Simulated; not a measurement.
# Electron–phonon scattering in NbNiAg in the AlB2 type

How good a conductor is NbNiAg in the AlB2 type when only phonons scatter, and how much computing does the answer need?

Method: DFT PBE, scalar-relativistic, plane waves, PAW; PAW set soft_1.

The structure was built from a prototype and need not be the compound's stable phase.

### Step 1. Starting point

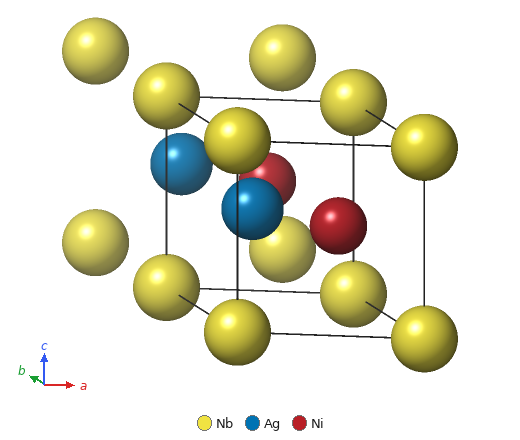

The starting structure, seen slightly off an axis (niobium yellow, silver blue, nickel red). 1×2×1 cells are drawn. Some periodic images of atoms are drawn too.

As a file:

```cif
data_structure
_symmetry_space_group_name_H-M 'P 1'
_symmetry_Int_Tables_number 1
_cell_length_a 3.6978
_cell_length_b 3.6978
_cell_length_c 3.8826
_cell_angle_alpha 90.000
_cell_angle_beta 90.000
_cell_angle_gamma 120.000
_cell_volume 45.98
loop_
_atom_site_label
_atom_site_type_symbol
_atom_site_fract_x
_atom_site_fract_y
_atom_site_fract_z
_atom_site_occupancy
Nb1 Nb 0.00000 0.00000 0.00000 1
Ag2 Ag 0.33333 0.66667 0.50000 1
Ni3 Ni 0.66667 0.33333 0.50000 1
```

### Step 2. Rough relaxation

The start is far from rest, so a relaxation with loose thresholds does the first part.

Input file input.yaml:

```yaml
crystal:
  lattice:
    - [3.69776, 0.0, 0.0]
    - [-1.84888, 3.20235, 0.0]
    - [0.0, 0.0, 3.88265]
  atoms:
    - { symbol: Nb, position: [0.0, 0.0, 0.0] }
    - { symbol: Ag, position: [0.33333333, 0.66666667, 0.5] }
    - { symbol: Ni, position: [0.66666667, 0.33333333, 0.5] }
kpoints:
  mp_grid: { grid: [6, 6, 6] }
hamiltonian:
  xc: pbe
  pseudopotentials: { kind: paw, paw: { folder: soft_1 } }
scf:
  occupations: { method: gaussian, width: 0.1 }
output:
  forces: true
  stress: true
  eigenvalues: true
relax:
  adjacent_minimum: "off"
  f_tol: 0.05
  max_steps: 80
  cell: { stress_tol: 0.5 }
```

Launch:

```bash
dft run input.yaml --threads 4 --pin off --max-ram 12288MiB --backend cpu --events-out ev --progress --plain --runs-dir out
```

Numbers of over 12 decimals in the logs are rounded to 6 here.

The log of the run:

```text
The last accepted step is kept in <dir> (removed where the run ends without a failure and the disk answers)
Engine: dft, aarch64-unknown-linux-gnu
Pseudopotentials: kind: paw
Pseudopotential: Nb, paw, valence charge 13, recommended cutoff 420 eV (normal), soft_1/Nb.paw
Pseudopotential: Ag, paw, valence charge 19, recommended cutoff 420 eV (normal), soft_1/Ag.paw
Pseudopotential: Ni, paw, valence charge 18, recommended cutoff 420 eV (normal), soft_1/Ni.paw
Functional definition: PBE
  parameter kappa = 0.804
  parameter beta = 0.066725
  exchange = pbe_x(kappa = kappa, mu = beta*pi^2/3)
  correlation = pbe_c(beta = beta)
Crystal: 3 atoms, lattice volume = 45.976 Å³
Basis set: ecut = 420 eV, 889 PW (Γ), exchange–correlation on 50×50×54 points (8 copies of the dense FFT grid, shifted against one another)
Bands: 30, of which v1, the nominal top of the filled ones, is band 25 counted from 1 (24 counted from 0)
Symmetry: 12 space group operations
Space group: P-6m2 (ITA 187), of the structure as read, at distance tolerance 3.6e-5 Å
k-points: 28 of 216 (time reversal used)
Non-local potential: Nb, projectors of the file, l = 0: 3, l = 1: 2, l = 2: 2, l = 3: 1
Non-local potential: Ag, projectors of the file, l = 0: 3, l = 1: 2, l = 2: 2, l = 3: 1
Non-local potential: Ni, projectors of the file, l = 0: 3, l = 1: 2, l = 2: 3, l = 3: 1
PAW form: soft (Blöchl's): semilocal exchange-correlation on the pseudo side does not see the compensation charge
PAW one-centre angular grid: Nb, 590 points (default); XC on 64 Gauss nodes
PAW one-centre angular grid: Ag, 590 points (default); XC on 64 Gauss nodes
PAW one-centre angular grid: Ni, 590 points (default); XC on 64 Gauss nodes
Initial density: superposition of atomic densities (chi_scale 0.1, normalization cell, long waves kept (reshape's long-wave potential 0.00 eV rms))
Initial wavefunctions: pseudopotential atomic-orbital guess
Functional: x = pbe(κ = 0.804, μ = 0.219515), c = pbe(β = 0.066725)
SCF iter   1: F=—  HF=-17983.031587 eV  |F-HF|=—  |Δ(HF+E_count)|=         —  Δρ=2.28e-1  dr2=2.60e1  ethr=3.10e-3  ⟨swp⟩=4.9  Hψ=2863  notcnv=0
preconditioner: auto → Kerker (q_TF=auto, 2.767 Å⁻¹)  [metal: Δε(μ)=0.034 eV  Ē_g=11.464 eV  σ=0.100 eV  W_gap=0.19  n_scr=20 (ndim 8)  ℏωp=31.0 eV  f_vac=0.000  D(μ)=3.67/eV (n_scr^D=52)]
SCF iter   2: F=—  HF=-17979.586296 eV  |F-HF|=—  |Δ(HF+E_count)|=    3.45e0  Δρ=7.40e-2  dr2=2.30e0  ethr=3.10e-3  ⟨swp⟩=3.0  Hψ=1987  notcnv=0  defer=9
SCF iter   3: F=—  HF=-17978.875952 eV  |F-HF|=—  |Δ(HF+E_count)|=   7.10e-1  Δρ=3.01e-2  dr2=6.54e-1  ethr=3.10e-3  ⟨swp⟩=2.1  Hψ=1512  notcnv=0  defer=9
SCF iter   4: F=—  HF=-17978.757262 eV  |F-HF|=—  |Δ(HF+E_count)|=   1.19e-1  Δρ=2.57e-2  dr2=2.37e-1  ethr=1.31e-3  ⟨swp⟩=2.1  Hψ=1315  notcnv=0  defer=9
SCF iter   5: F=—  HF=-17978.747408 eV  |F-HF|=—  |Δ(HF+E_count)|=   9.85e-3  Δρ=8.16e-3  dr2=3.07e-2  ethr=4.74e-4  ⟨swp⟩=2.1  Hψ=1170  notcnv=0  defer=4
SCF iter   6: F=—  HF=-17978.745373 eV  |F-HF|=—  |Δ(HF+E_count)|=   2.04e-3  Δρ=6.45e-3  dr2=1.92e-2  ethr=6.14e-5  ⟨swp⟩=1.0  Hψ=836  notcnv=0  defer=4
SCF iter   7: F=—  HF=-17978.744322 eV  |F-HF|=—  |Δ(HF+E_count)|=   1.05e-3  Δρ=9.47e-4  dr2=2.26e-4  ethr=3.84e-5  ⟨swp⟩=1.0  Hψ=837  notcnv=0  defer=4
SCF iter   8: F=—  HF=-17978.744275 eV  |F-HF|=—  |Δ(HF+E_count)|=   4.70e-5  Δρ=7.26e-4  dr2=2.44e-4  ethr=4.52e-7  ⟨swp⟩=2.0  Hψ=1523  notcnv=0  defer=4
SCF iter   9: F=—  HF=-17978.744258 eV  |F-HF|=—  |Δ(HF+E_count)|=   1.67e-5  Δρ=3.29e-4  dr2=5.52e-5  ethr=4.52e-7  ⟨swp⟩=1.0  Hψ=836  notcnv=0  defer=4
SCF iter  10: F=—  HF=-17978.744315 eV  |F-HF|=—  |Δ(HF+E_count)|=   5.72e-5  Δρ=6.49e-5  dr2=2.04e-6  ethr=1.10e-7  ⟨swp⟩=1.0  Hψ=836  notcnv=0  defer=4
SCF iter  11: F=-17978.744315 eV  HF=-17978.744315 eV  |F-HF|=2.81e-8  |Δ(HF+E_count)|=   1.95e-7  Δρ=1.18e-5  dr2=4.71e-8  ethr=2.00e-10  ⟨swp⟩=4.7  Hψ=3569  notcnv=0
SCF 1 converged in 11 iterations: F = -17978.744315 eV  dr2 = 4.71e-8
  greatest PAW one-centre occupation: 1.002 electrons in one spin orbital (limit 2), on the Ag atom at site 1 (counted from 0), in its partial waves of l = 0
relax step   1: F+E_penalty+E_count = -17978.74431500 eV  Δ(F+E_penalty+E_count) = +0.000e0 eV  max|allowed force component| = 1.203e-16 eV/Å  Δτ_max = 0.0000 Å  P = +30.731 GPa  Ω = 45.976 Å³  (11 SCF iters, dr2 threshold 1.00e-7 eV, accepted)
Crystal: 3 atoms, lattice volume = 49.668 Å³
Basis set: ecut = 420 eV, 985 PW (Γ), exchange–correlation on 50×50×54 points (8 copies of the dense FFT grid, shifted against one another)
Initial density: handed on by an earlier stage of this run
Initial wavefunctions: those handed on with the density
iter 1 solved again at ethr=1.04e-3 eV; its pass at ethr=3.10e-3 eV (dr2=5.19e-1 eV) is discarded
SCF iter   1: F=—  HF=-17979.844049 eV  |F-HF|=—  |Δ(HF+E_count)|=         —  Δρ=3.29e-2  dr2=5.25e-1  ethr=1.04e-3  ⟨swp⟩=1.0  Hψ=4881  notcnv=0
preconditioner: auto → Kerker (q_TF=auto, 2.731 Å⁻¹)  [metal: Δε(μ)=0.022 eV  Ē_g=5.509 eV  σ=0.100 eV  W_gap=0.12  n_scr=20 (ndim 8)  ℏωp=26.9 eV  f_vac=0.000  D(μ)=6.48/eV (n_scr^D=82)]
SCF iter   2: F=—  HF=-17979.808211 eV  |F-HF|=—  |Δ(HF+E_count)|=   3.58e-2  Δρ=1.45e-2  dr2=1.28e-1  ethr=1.04e-3  ⟨swp⟩=2.0  Hψ=930  notcnv=0
SCF iter   3: F=—  HF=-17979.795341 eV  |F-HF|=—  |Δ(HF+E_count)|=   1.29e-2  Δρ=5.10e-3  dr2=1.60e-2  ethr=2.56e-4  ⟨swp⟩=1.0  Hψ=1000  notcnv=0  defer=1
SCF iter   4: F=—  HF=-17979.794354 eV  |F-HF|=—  |Δ(HF+E_count)|=   9.86e-4  Δρ=1.47e-3  dr2=7.55e-4  ethr=3.19e-5  ⟨swp⟩=1.6  Hψ=964  notcnv=0  defer=1
SCF iter   5: F=—  HF=-17979.794271 eV  |F-HF|=—  |Δ(HF+E_count)|=   8.37e-5  Δρ=5.34e-4  dr2=1.43e-4  ethr=1.51e-6  ⟨swp⟩=2.0  Hψ=1488  notcnv=0  defer=1
SCF iter   6: F=—  HF=-17979.794219 eV  |F-HF|=—  |Δ(HF+E_count)|=   5.17e-5  Δρ=1.37e-4  dr2=1.23e-5  ethr=2.85e-7  ⟨swp⟩=2.0  Hψ=1381  notcnv=0  defer=1
SCF iter   7: F=—  HF=-17979.794217 eV  |F-HF|=—  |Δ(HF+E_count)|=   1.66e-6  Δρ=5.45e-5  dr2=9.55e-7  ethr=2.46e-8  ⟨swp⟩=2.0  Hψ=1339  notcnv=0  defer=1
SCF iter   8: F=—  HF=-17979.794217 eV  |F-HF|=—  |Δ(HF+E_count)|=   2.42e-7  Δρ=3.00e-5  dr2=3.78e-7  ethr=6.00e-10  ⟨swp⟩=7.3  Hψ=3958  notcnv=0
SCF iter   9: F=-17979.794217 eV  HF=-17979.794217 eV  |F-HF|=5.38e-9  |Δ(HF+E_count)|=   4.07e-8  Δρ=4.93e-6  dr2=9.29e-9  ethr=6.00e-10  ⟨swp⟩=4.1  Hψ=3079  notcnv=0
SCF 2 converged in 9 iterations: F = -17979.794217 eV  dr2 = 9.29e-9
[...]
relax step   5: F+E_penalty+E_count = -17981.29803191 eV  Δ(F+E_penalty+E_count) = -4.078e-1 eV  max|allowed force component| = 2.718e-17 eV/Å  Δτ_max = 0.0000 Å  P = +0.534 GPa  Ω = 48.157 Å³  energy of the carried Pulay correction = -1.867e-3 eV  (8 SCF iters, dr2 threshold 3.00e-7 eV, accepted)
relax step   6: F+E_penalty+E_count = -17981.68155580 eV  Δ(F+E_penalty+E_count) = -3.835e-1 eV  max|allowed force component| = 7.646e-17 eV/Å  Δτ_max = 0.0000 Å  P = +0.782 GPa  Ω = 46.820 Å³  energy of the carried Pulay correction = -1.230e-3 eV  (8 SCF iters, dr2 threshold 3.00e-7 eV, accepted)
relax step   7: F+E_penalty+E_count = -17981.99474148 eV  Δ(F+E_penalty+E_count) = -3.132e-1 eV  max|allowed force component| = 1.311e-17 eV/Å  Δτ_max = 0.0000 Å  P = +2.250 GPa  Ω = 45.353 Å³  energy of the carried Pulay correction = -4.902e-4 eV  (8 SCF iters, dr2 threshold 3.00e-7 eV, accepted)
relax step   8: F+E_penalty+E_count = -17982.12871477 eV  Δ(F+E_penalty+E_count) = -1.340e-1 eV  max|allowed force component| = 3.084e-18 eV/Å  Δτ_max = 0.0000 Å  P = +3.943 GPa  Ω = 44.213 Å³  energy of the carried Pulay correction = +6.328e-5 eV  (7 SCF iters, dr2 threshold 3.00e-7 eV, accepted)
relax step   9: F+E_penalty+E_count = -17982.13237233 eV  Δ(F+E_penalty+E_count) = -3.658e-3 eV  max|allowed force component| = 2.123e-17 eV/Å  Δτ_max = 0.0000 Å  P = -2.951 GPa  Ω = 45.702 Å³  energy of the carried Pulay correction = -8.550e-4 eV  (6 SCF iters, dr2 threshold 3.00e-7 eV, accepted)
relax step  10: F+E_penalty+E_count = -17982.13896137 eV  Δ(F+E_penalty+E_count) = -6.589e-3 eV  max|allowed force component| = 3.180e-18 eV/Å  Δτ_max = 0.0000 Å  P = -0.026 GPa  Ω = 45.084 Å³  energy of the carried Pulay correction = -4.672e-4 eV  (6 SCF iters, dr2 threshold 3.00e-7 eV, accepted)
relax step  11: F+E_penalty+E_count = -17982.24105745 eV  Δ(F+E_penalty+E_count) = -1.021e-1 eV  max|allowed force component| = 2.795e-18 eV/Å  Δτ_max = 0.0000 Å  P = +3.518 GPa  Ω = 45.084 Å³  stress off target by 5.37e0 GPa  SCF on the basis re-selected at this cell (its energy is not comparable with the rows above)  (7 SCF iters)
relax step  12: F+E_penalty+E_count = -17982.26157125 eV  Δ(F+E_penalty+E_count) = -2.051e-2 eV  max|allowed force component| = 7.710e-18 eV/Å  Δτ_max = 0.0000 Å  P = +1.070 GPa  Ω = 45.726 Å³  energy of the carried Pulay correction = -3.426e-4 eV  (6 SCF iters, dr2 threshold 3.00e-7 eV, accepted)
relax step  13: F+E_penalty+E_count = -17982.26333196 eV  Δ(F+E_penalty+E_count) = -1.761e-3 eV  max|allowed force component| = 4.819e-18 eV/Å  Δτ_max = 0.0000 Å  P = +0.083 GPa  Ω = 46.009 Å³  energy of the carried Pulay correction = -4.898e-4 eV  (6 SCF iters, dr2 threshold 3.00e-7 eV, accepted)
Basis set: ecut = 420 eV, 927 PW (Γ), exchange–correlation on 60×60×36 points (8 copies of the dense FFT grid, shifted against one another)
iter 1 solved again at ethr=4.10e-8 eV; its pass at ethr=3.10e-3 eV (dr2=2.05e-5 eV) is discarded
SCF iter   1: F=—  HF=-17982.263600 eV  |F-HF|=—  |Δ(HF+E_count)|=         —  Δρ=4.22e-4  dr2=1.89e-6  ethr=4.10e-8  ⟨swp⟩=3.0  Hψ=5385  notcnv=0
preconditioner: auto → none  [metal: Δε(μ)=0.063 eV  Ē_g=5.911 eV  σ=0.100 eV  W_gap=0.32  n_scr=8 (ndim 8)  ℏωp=27.9 eV  f_vac=0.000  D(μ)=3.52/eV (n_scr^D=44)]
SCF iter   2: F=—  HF=-17982.263710 eV  |F-HF|=—  |Δ(HF+E_count)|=   1.10e-4  Δρ=2.11e-4  dr2=4.86e-7  ethr=3.78e-9  ⟨swp⟩=1.0  Hψ=840  notcnv=0
SCF iter   3: F=—  HF=-17982.263762 eV  |F-HF|=—  |Δ(HF+E_count)|=   5.26e-5  Δρ=1.58e-5  dr2=5.09e-8  ethr=9.73e-10  ⟨swp⟩=1.1  Hψ=842  notcnv=0
iter 4 did not close the SCF: its close was put off for the readings that it lacked (scf_convergence_deferred on its scf_iter line)
SCF iter   4: F=-17982.263762 eV  HF=-17982.263762 eV  |F-HF|=8.60e-9  |Δ(HF+E_count)|=   7.22e-8  Δρ=2.83e-6  dr2=2.94e-10  ethr=1.02e-10  ⟨swp⟩=2.0  Hψ=1182  notcnv=0
iter 5 did not close the SCF: its close was put off for the readings that it lacked (scf_convergence_deferred on its scf_iter line)
SCF iter   5: F=-17982.263762 eV  HF=-17982.263762 eV  |F-HF|=5.09e-11  |Δ(HF+E_count)|=   8.71e-9  Δρ=4.67e-7  dr2=6.67e-11  ethr=1.00e-12  ⟨swp⟩=2.4  Hψ=1358  notcnv=0
SCF iter   6: F=-17982.263762 eV  HF=-17982.263762 eV  |F-HF|=0.00e0  |Δ(HF+E_count)|=    0.00e0  Δρ=1.02e-7  dr2=3.13e-12  ethr=1.00e-12  ⟨swp⟩=2.0  Hψ=2339  notcnv=0
SCF 14 converged in 6 iterations: F = -17982.263762 eV  dr2 = 3.13e-12
relax step  14: F+E_penalty+E_count = -17982.26376246 eV  Δ(F+E_penalty+E_count) = -4.305e-4 eV  max|allowed force component| = 5.590e-18 eV/Å  Δτ_max = 0.0000 Å  P = +0.076 GPa  Ω = 46.009 Å³  stress off target by 1.12e-1 GPa  SCF on the basis re-selected at this cell (its energy is not comparable with the rows above)  (6 SCF iters)
basis re-selected at this cell: Δ(F+E_penalty+E_count) = -4.305e-4 eV, ΔP = -0.007 GPa vs the last step (what re-selecting the basis moved, of the pressure what is left beyond the Pulay correction that the steps carried, after the strain that the cell walked since its last selection, with what the two solves' SCF thresholds leave and, on support functions, any second-order correction that the steps lacked; it is no measure of the basis error at this ecutwfc). The dense FFT grid was sized anew with the basis: this SCF ran on 30×30×18 points, the steps before it on 30×30×20, so part of this shift can come from that change (see relax.cell in the input reference). [rest of the remark cut]
SCF converged after 6 iterations
Free energy (F): -17982.263762 eV
Harris-Foulkes:  -17982.263762 eV  (|F-HF|=0.00e0)
Internal energy: -17982.246161 eV  (E = F + TS)
E sigma→0 (E₀):  -17982.254962 eV
Entropy (-TS):   -0.017601 eV (-5.867 meV/atom)
Fermi energy:    17.639687 eV
--- Per-component energies (eV) ---
  E_band       = -596.543488
  E_kinetic    = 1177.734717
  E_local      = -5987.563389  (includes V_loc(G=0)·N_el)
  E_nonlocal   = 7.667355
  E_hartree    = 2983.827115
  E_xc         = -437.877800
  E_vxc        = -547.970814  (∫ρ·V_xc dr)
  E_paw        = -8692.414074  (= ΣΔE_a)
  E_vpaw       = -1214.067139  (= ΣTr[D̂ρ^β])
  E_aug_tail   = 0.001382  (compensation charges beyond the density's cutoff)
  E_ewald      = -7033.621468
  E_smearing   = -0.017601  (= −TS)
  E_closure    = -0.000000  (closes the sum)
  Σ components = -17982.263762   (vs F -17982.263762, Δ=0.00e0)
--- Forces (eV/Å), atoms counted from 1 ---
  atom   1  Nb     0.00000000     0.00000000     0.00000000
  atom   2  Ag     0.00000000    -0.00000000     0.00000000
  atom   3  Ni     0.00000000     0.00000000     0.00000000
  max |Σ_I F_I| component: 1.39e-17 eV/Å
--- Stress (GPa, compression-positive) ---
        0.111556       0.000000       0.000000
        0.000000       0.111556      -0.000000
        0.000000      -0.000000       0.005929
  P = ⅓ Tr σ = 0.0763 GPa (0.763 kbar)
--- Band table (eV; the first three rows and the last of 28) ---
  k-point 0: bands = [... 21 lower, 16.3113, 16.5758, 16.5758, 16.8987, 16.8987, 21.2729, 21.2729, 23.0022, ... 1 higher]
  k-point 1: bands = [... 21 lower, 16.3672, 16.3672, 17.2685, 17.5683, 17.5683, 19.9400, 19.9400, 23.2280, ... 1 higher]
  k-point 2: bands = [... 21 lower, 16.0068, 16.5711, 18.7149, 18.7149, 19.0396, 19.0396, 19.4538, 23.9094, ... 1 higher]
  k-point 27: bands = [... 21 lower, 16.8684, 16.8853, 17.6197, 17.7015, 17.8672, 20.2338, 21.2709, 22.2102, ... 1 higher]
--- Relaxed structure (12 steps of the walk, 12 accepted, 2 SCFs on fresh bases) ---
  F+E_penalty+E_count = -17982.26376246 eV   max|allowed force component| = 5.590e-18 eV/Å   (the final SCF, on the basis selected at the relaxed cell)
  cell:  # Å, volume = 46.0090 Å³
    - [4.443251, 4.1383197754219613e-17, 7.205860075514034e-18]
    - [-2.221626, 3.847968, -3.602930037757014e-18]
    - [7.566161816788146e-18, 0, 2.690981]
  atoms:
    - { symbol: Nb, position: [0, 0, 0] }
    - { symbol: Ag, position: [0.333333, 0.666667, 0.500000] }
    - { symbol: Ni, position: [0.666667, 0.333333, 0.500000] }
```

Run time: 17 s. Hardware: 4 threads of Arm Neoverse V2, shared host; peak memory 0.58 GiB; 61 s of CPU time.

This run has no spin polarisation, although Ni can carry a moment.

Step by step:

| step | energy less that of the first step (eV) | largest force component (eV/Å) | pressure (GPa) | volume (Å³) |
| --- | --- | --- | --- | --- |
| 1 | 0.0000 | 0.0000 | 30.73 | 45.98 |
| 2 | -1.0499 | 0.0000 | 9.07 | 49.67 |
| 3 | -1.6583 | 0.0000 | 3.36 | 49.89 |
| 4 | -2.1459 | 0.0000 | 0.98 | 49.26 |
| 5 | -2.5537 | 0.0000 | 0.53 | 48.16 |
| 6 | -2.9372 | 0.0000 | 0.78 | 46.82 |
| 7 | -3.2504 | 0.0000 | 2.25 | 45.35 |
| 8 | -3.3844 | 0.0000 | 3.94 | 44.21 |
| 9 | -3.3881 | 0.0000 | -2.95 | 45.70 |
| 10 | -3.3946 | 0.0000 | -0.03 | 45.08 |
| 11* | -3.4967 | 0.0000 | 3.52 | 45.08 |
| 12 | -3.5173 | 0.0000 | 1.07 | 45.73 |
| 13 | -3.5190 | 0.0000 | 0.08 | 46.01 |
| 14* | -3.5194 | 0.0000 | 0.08 | 46.01 |

Relaxation steps marked * repeat the geometry before them on a plane-wave basis chosen anew for their cell, so energy and pressure can jump there.

Forces are held to the 12 operations that the run works with; a distortion that breaks them can't arise in this run.

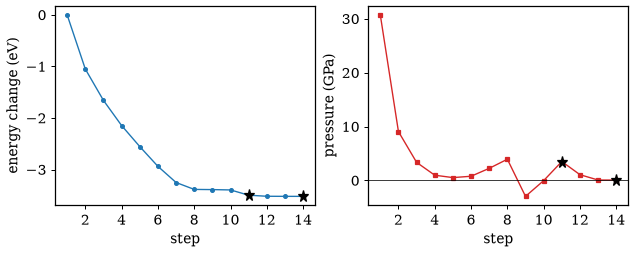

Energy and pressure along the relaxation. Stars mark steps on a basis chosen anew.

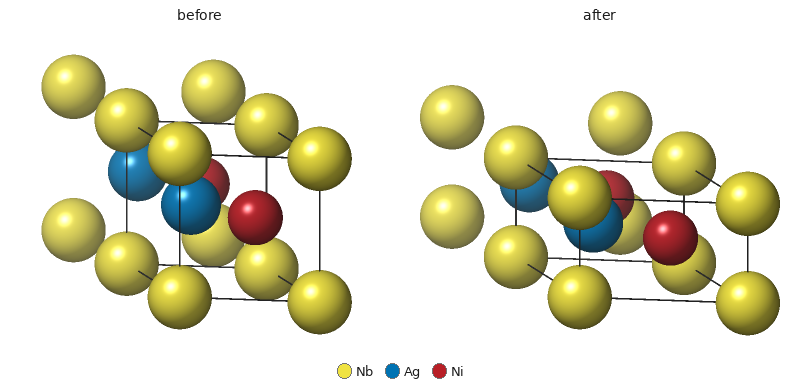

The structure before and after the relaxation, drawn at the same scale.

| cell as run | before | after | change |
| --- | --- | --- | --- |
| a (Å) | 3.698 | 4.443 | +20.2 % |
| b (Å) | 3.698 | 4.443 | +20.2 % |
| c (Å) | 3.883 | 2.691 | -30.7 % |
| volume (Å³/atom) | 15.33 | 15.34 | +0.1 % |

The relaxed structure:

```xyz
3
Lattice="4.4433 0.0000 0.0000 -2.2216 3.8480 0.0000 0.0000 0.0000 2.6910" Properties=species:S:1:pos:R:3 pbc="T T T"
Nb    0.0000    0.0000    0.0000
Ag    0.0000    2.5653    1.3455
Ni    2.2216    1.2827    1.3455
```

Numbers from this step:

- pressure: 0.07635 GPa
- volume per atom: 15.34 Å³/atom
- metallic on mesh: yes
- gap on the k-mesh: 0 eV

The largest force is now zero by symmetry and the largest stress component 0.11 GPa.

### Step 3. Relaxation

Lattice constant and positions set the bands and the force constants, so the cell is relaxed first.

input.yaml, the sections that differ from step 2:

```yaml
crystal:
  lattice:
    - [4.4432510505, 0.0, 0.0]
    - [-2.2216255252, 3.8479682851, 0.0]
    - [0.0, 0.0, 2.6909814468]
  atoms:
    - { symbol: Nb, position: [0.0, 0.0, 0.0] }
    - { symbol: Ag, position: [0.3333333333, 0.6666666667, 0.5] }
    - { symbol: Ni, position: [0.6666666667, 0.3333333333, 0.5] }
kpoints:
  mp_grid: { grid: [9, 9, 12] }
relax:
  adjacent_minimum: "off"
  f_tol: 0.005
  max_steps: 80
  cell: { stress_tol: 0.05 }
# hamiltonian, scf, output: as in step 2
```

The log of the run:

```text
[the first part of the log is left out]
  E_vxc        = -548.073317  (∫ρ·V_xc dr)
  E_paw        = -8692.239164  (= ΣΔE_a)
  E_vpaw       = -1213.779308  (= ΣTr[D̂ρ^β])
  E_aug_tail   = 0.001427  (compensation charges beyond the density's cutoff)
  E_ewald      = -7040.588167
  E_smearing   = -0.011388  (= −TS)
  E_closure    = 0.000000  (closes the sum)
  Σ components = -17982.300199   (vs F -17982.300199, Δ=0.00e0)
[...]
--- Stress (GPa, compression-positive) ---
       -0.000002       0.000000       0.000000
        0.000000      -0.000002       0.000000
        0.000000       0.000000      -0.000007
  P = ⅓ Tr σ = -0.0000 GPa (-0.000 kbar)
--- Band table (eV; the first three rows and the last of 84) ---
[...]
--- Relaxed structure (4 steps of the walk, 4 accepted, 1 SCFs on fresh bases) ---
[...]
cell:  # Å, volume = 45.8664 Å³
    - [4.431083, -2.8788597718711856e-11, 0.0]
    - [-2.215542, 3.837431, 0.0]
    - [0.0, 0.0, 2.697391]
  atoms:
    - { symbol: Nb, position: [0, 0, 0.0] }
    - { symbol: Ag, position: [0.333333, 0.666667, 0.500000] }
    - { symbol: Ni, position: [0.666667, 0.333333, 0.500000] }
```

The job ended after 15 s (4 threads; peak memory 0.64 GiB).

The steps of the relaxation:

| step | energy less that of the first step (eV) | largest force component (eV/Å) | pressure (GPa) | volume (Å³) |
| --- | --- | --- | --- | --- |
| 1 | 0.0000 | 0.0000 | -0.48 | 46.01 |
| 2 | -0.0008 | 0.0000 | 0.28 | 45.79 |
| 3 | -0.0008 | 0.0000 | -0.10 | 45.89 |
| 4 | -0.0009 | 0.0000 | 0.00 | 45.87 |
| 5 | -0.0008 | 0.0000 | 0.00 | 45.87 |

The log counts 1 steps on a newly chosen plane-wave basis, not all of them marked here; energy and pressure can jump at such steps.

| conventional cell, symmetrised | before | after | change |
| --- | --- | --- | --- |
| a (Å) | 4.443 | 4.431 | -0.3 % |
| b (Å) | 4.443 | 4.431 | -0.3 % |
| c (Å) | 2.691 | 2.697 | +0.2 % |
| volume (Å³/atom) | 15.34 | 15.29 | -0.3 % |

Final coordinates:

```cif
data_structure
_symmetry_space_group_name_H-M 'P 1'
_symmetry_Int_Tables_number 1
_cell_length_a 4.4311
_cell_length_b 4.4311
_cell_length_c 2.6974
_cell_angle_alpha 90.000
_cell_angle_beta 90.000
_cell_angle_gamma 120.000
_cell_volume 45.87
loop_
_atom_site_label
_atom_site_type_symbol
_atom_site_fract_x
_atom_site_fract_y
_atom_site_fract_z
_atom_site_occupancy
Nb1 Nb 0.00000 0.00000 0.00000 1
Ag2 Ag 0.33333 0.66667 0.50000 1
Ni3 Ni 0.66667 0.33333 0.50000 1
```

Numbers from this step:

```
pressure        : -3.33e-6 GPa
volume per atom : 15.29 Å³/atom
```

The largest force is now zero by symmetry and the largest stress component 6.7e-6 GPa.

[end of part 1 of 4]

[Logs are printed without paths, hosts, clocks, repeated set-up lines and the standing remarks that a program may print on its own settings, such as how far it seeks lower states.]

[Hosts, paths, dates, database ids (printed as entryN), source tags and the programs' standing remarks are cut or masked in the printed files.]
